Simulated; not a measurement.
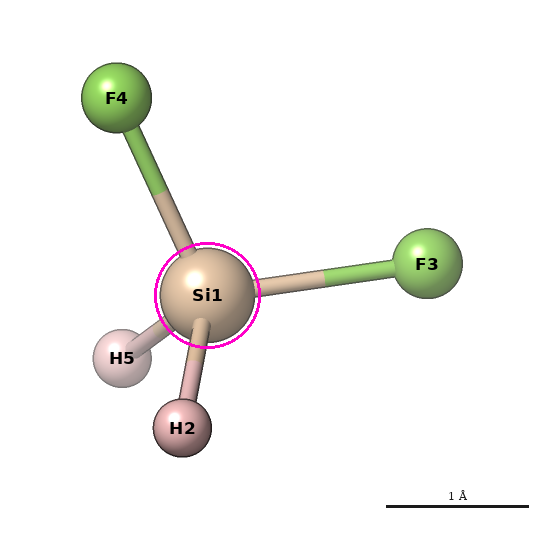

Orthographic view. Distant atoms are faded towards the background colour. The computed structure is the end point of a PBE0-D4/def2-TZVP optimisation.

> Name the neighbours of the circled atom.

The circled atom is Si1; it is bonded to H2, F3, F4, H5.

> Which atom is farthest from the viewer?

H5, 1.3 Å behind the mean position.

> Which atom is nearest the viewer?

H2, 1.1 Å in front of the mean position.

The PBE0-D4/def2-TZVP relaxation behind this (5 atoms in its input) took 3.3 s of wall time on 4 threads of Arm Neoverse V1. The host was shared with other jobs. The program was a development build.
